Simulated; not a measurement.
# One crystal, many levels of theory: MoSi2N4/MoSi2N4 (MoSi2N4 type bilayer), part 2 of 2

Aim: the gap of MoSi2N4/MoSi2N4 (MoSi2N4 type bilayer) at several levels of theory on one structure, with the time that each takes.

Density functionals, hybrids and G0W0, plane waves, PAW. Known limits of the many-body steps: not at the basis limit; coarse mesh for a sheet; no spin-orbit coupling.

So far. Step 2 (PBE on the 9×9×1 mesh): The gap is indirect, with the least direct gap 0.34 eV higher. Step 3 (PBE+SOC on the 9×9×1 mesh): The gap is that of PBE.

## (4) HSE06 on the 6×6×1 mesh

The screened hybrid is the usual rung above semilocal functionals: a quarter of exact exchange, cut off beyond a few ångström.

This step: DFT, HSE06, plane waves, PAW; PAW set soft_1.

The input, input.yaml:

```yaml
crystal:
  lattice:
    - [2.8930289679, 0.0, 0.0]
    - [-1.4465144839, 2.5054365801, 0.0]
    - [0.0, 0.0, 57.9]
  atoms:
    - { symbol: Mo, position: [0.0, 0.0, 0.4107182548] }
    - { symbol: "N", position: [0.3333333333, 0.6666666667, 0.4321850599] }
    - { symbol: "N", position: [0.3333333333, 0.6666666667, 0.3892432908] }
    - { symbol: Si, position: [0.3333333333, 0.6666666667, 0.4622225449] }
    - { symbol: Si, position: [0.3333333333, 0.6666666667, 0.3591929791] }
    - { symbol: "N", position: [0.6666666667, 0.3333333333, 0.4710100508] }
    - { symbol: "N", position: [0.6666666667, 0.3333333333, 0.3503666239] }
    - { symbol: Mo, position: [0.3333333333, 0.6666666667, 0.5892817452] }
    - { symbol: "N", position: [0.0, 0.0, 0.6107567092] }
    - { symbol: "N", position: [0.0, 0.0, 0.5678149401] }
    - { symbol: Si, position: [0.0, 0.0, 0.6408070209] }
    - { symbol: Si, position: [0.0, 0.0, 0.5377774551] }
    - { symbol: "N", position: [0.6666666667, 0.3333333333, 0.6496333761] }
    - { symbol: "N", position: [0.6666666667, 0.3333333333, 0.5289899492] }
  periodic: [true, true, false]
kpoints:
  mp_grid: { grid: [6, 6, 1] }
  band_path:
    path: [[0.0, 0.0, 0.0], [0.5, 0.0, 0.0], [0.3333333333, 0.3333333333, 0.0]]
    npoints: 1
hamiltonian:
  xc: hse06
  pseudopotentials: { kind: paw, paw: { folder: soft_1 } }
scf:
  occupations: { method: fixed }
  n_extra_bands: 8
output:
  eigenvalues: true
  write_density: true
  write_potential: true
  elf: true
  volumetric_format: npy
```

Run with:

```console
dft run input.yaml --threads 8 --pin off --max-ram 17510MiB --backend cpu --events-out ev --progress --plain --runs-dir out
```

Numbers of over 12 decimals in the logs are rounded to 6 here.

The program printed:

```text
[...]
davidson cushion auto → on  (no smearing: the cushion is to keep the highest requested band from converging to the state above it; pin scf.eigensolver.cushion to override)
Crystal: 14 atoms, lattice volume = 419.677 Å³
Basis set: ecut = 420 eV, 8173 PW (Γ)
Bands: 50, of which v1, the nominal top of the filled ones, is band 42 counted from 1 (41 counted from 0)
Symmetry: 12 space group operations
[...]
k-points: 7 of 36
[...]
k-point 0: bands = [... 38 lower, -8.8021, -8.4942, -6.0014, -5.9415, -2.2587, -2.2587, -2.2586, -2.2586, ... 4 higher]
  k-point 1: bands = [... 38 lower, -8.5773, -8.4198, -6.6495, -6.6381, -2.4686, -2.3984, -2.3551, -2.3546, ... 4 higher]
  k-point 2: bands = [... 38 lower, -8.6160, -8.3852, -7.3704, -7.3369, -2.2518, -2.2511, -2.2253, -2.1964, ... 4 higher]
  k-point 6: bands = [... 38 lower, -8.6594, -8.4654, -6.2399, -6.2192, -3.6299, -3.6299, -0.8282, -0.8282, ... 4 higher]
  the weakly bound empty levels are not read free of the cell's end (exact_exchange)
[key lines of the parts left out:]
Free energy (F): -15545.811163 eV
Fermi energy:    -5.941473 eV
```

Wall time 66 s (8 threads of Arm Neoverse V2, shared host); peak memory 7.1 GiB; 7.9 min of CPU time.

Numbers from this step:

| Item | Value |
| --- | --- |
| gap | 2.312 eV |
| valence top at | Γ |
| conduction bottom at | K |
| least direct gap | 2.589 eV |
| ionisation potential (top face) | 5.941 eV |
| electron affinity (top face) | 3.630 eV |

The gap stands +0.56 eV against PBE.

## (5) G0W0@PBE, 6×6×1 mesh, 388 empty bands, screening to 55 eV, PAW set soft_1 files

Now the one-shot GW correction: screening in the RPA, then the self-energy of the levels asked for. This step takes PAW set soft_1 files.

This step: G0W0 on PBE, plane waves, PAW; PAW set soft_1.

Edit input.yaml of step 4 so:

```diff
@@ -23,7 +23,4 @@
   mp_grid: { grid: [6, 6, 1] }
-  band_path:
-    path: [[0.0, 0.0, 0.0], [0.5, 0.0, 0.0], [0.3333333333, 0.3333333333, 0.0]]
-    npoints: 1
 hamiltonian:
-  xc: hse06
+  xc: pbe
   pseudopotentials: { kind: paw, paw: { folder: soft_1 } }
@@ -31,8 +28,8 @@
   occupations: { method: fixed }
-  n_extra_bands: 8
-output:
-  eigenvalues: true
-  write_density: true
-  write_potential: true
-  elf: true
-  volumetric_format: npy
+  convergence: { dr2_threshold: 1.0e-10 }
+gw:
+  n_empty_bands: 388
+  ecut_chi: 55.0
+  qp_bands: [v4, c4]
+  qp_kpoints: band_edges
+  screening: { model: contour_deformation }
```

The program printed:

```text
[...]
Crystal: 14 atoms, lattice volume = 419.677 Å³
Basis set: ecut = 420 eV, 8173 PW (Γ)
Bands: 56, of which v1, the nominal top of the filled ones, is band 42 counted from 1 (41 counted from 0)
Symmetry: 12 space group operations
[...]
k-points: 7 of 36
[...]
0    46     -2.5620   -15.2346    -3.8084   -20.2130  0.7529    -1.3560    -1.3920  root
[...]
6    43     -3.5984   -17.2278    -3.2407   -21.5650  0.7565    -2.4766    -2.5019  root
     6    44     -3.5984   -17.2278    -3.2407   -21.5650  0.7565    -2.4766    -2.5019  root
     6    45     -1.2827   -16.0423    -5.0450   -22.2315  0.7320    -0.0857    -0.1386  root
     6    46     -1.2827   -16.0423    -5.0450   -22.2315  0.7320    -0.0857    -0.1386  root
[key lines of the parts left out:]
SCF converged after 17 iterations
Free energy (F): -15540.179779 eV
Fermi energy:    -5.346910 eV
```

It took 2 min on 8 threads; peak memory 4.9 GiB; 15 min of CPU time.

Numbers from this step:

| Quantity | Value |
| --- | --- |
| bands summed | 430 |
| plane waves in the screening matrix | 389 |
| G0W0 gap on the mesh | 2.524 eV |
| k of the valence top | 0, 0, 0 |
| k of the conduction bottom | 0.3333, 0.3333, 0 |
| starting gap on the mesh | 1.749 eV |
| least direct G0W0 gap on the computed points | 2.823 eV |

The gap on the mesh goes from 1.75 eV to 2.52 eV, a correction of +0.78 eV. Between the two edge states, bare exchange in place of the xc potential would open the gap by 5.46 eV, and correlation takes back 4.68 eV.

## (6) All levels together

Times are wall times on 8 threads of Arm Neoverse V2, shared host, good to a factor of about two. G0W0 rows are gaps on the mesh, lowered by the amount that the mesh misses the start's edges, a rough step that assumes the same correction there, and left as they are where G0W0 moved an edge. Each GW time includes its own self-consistent start, and the row with a band path holds that path's cost.

| level | mesh | empty bands, cutoff | gap (eV) | least direct gap (eV) | time |
| --- | --- | --- | --- | --- | --- |
| PBE | 9×9×1 | - | 1.75 | 2.09 | 7.2 s |
| PBE+SOC | 9×9×1 | - | 1.75 | 2.03 | 35 s |
| HSE06 | 6×6×1 | - | 2.31 | 2.59 | 66 s |
| G0W0@PBE | 6×6×1 | 388, 55 eV | 2.52 | - | 2 min |

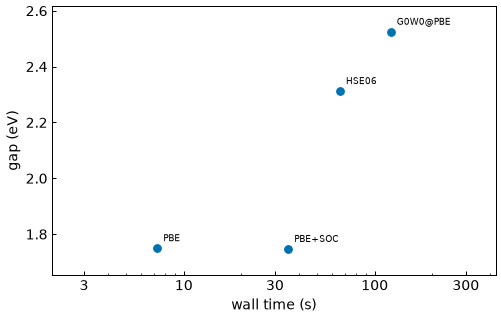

Gap against wall time for each level.

## (7) What came out

- PBE: 1.75 eV
- PBE+SOC: 1.75 eV
- HSE06: 2.31 eV
- G0W0@PBE: 2.52 eV (430 bands)
- how G0W0 is read: gap on the mesh, lowered by the amount that the mesh misses the start's edges, a rough step that assumes the same correction there
- known limits: not at the basis limit; coarse mesh for a sheet; no spin-orbit coupling

The lowest rung within 0.25 eV of G0W0@PBE is HSE06 (2.31 eV). Of the functionals, HSE06 lies nearest G0W0@PBE (−0.21 eV). Spin-orbit coupling changes the PBE gap by −0.003 eV; only rows marked SOC hold it. Bands and cutoff are finite, so the gap is not at the basis limit. The miss can reach some tenths of an eV and take either sign; the mesh is an error of its own. The mesh in the plane is coarse for a sheet; gap and any exciton binding can still move on denser ones.

[Paths, hosts, dates, memory and timing lines, banners, echoed tables and standing remarks are left out of the program output.]

[Logs are printed without paths, hosts, clocks, repeated set-up lines and the standing remarks that a program may print on its own settings, such as how far it seeks lower states.]

[Runs of the session that timed out or met a known fault of the program may be left out.]

[Cells called generated may have been cut or substituted from an entry of the Crystallography Open Database or the Materials Project.]

[Hosts, paths, dates, database ids (printed as entryN), source tags and the programs' standing remarks are cut or masked in the printed files.]
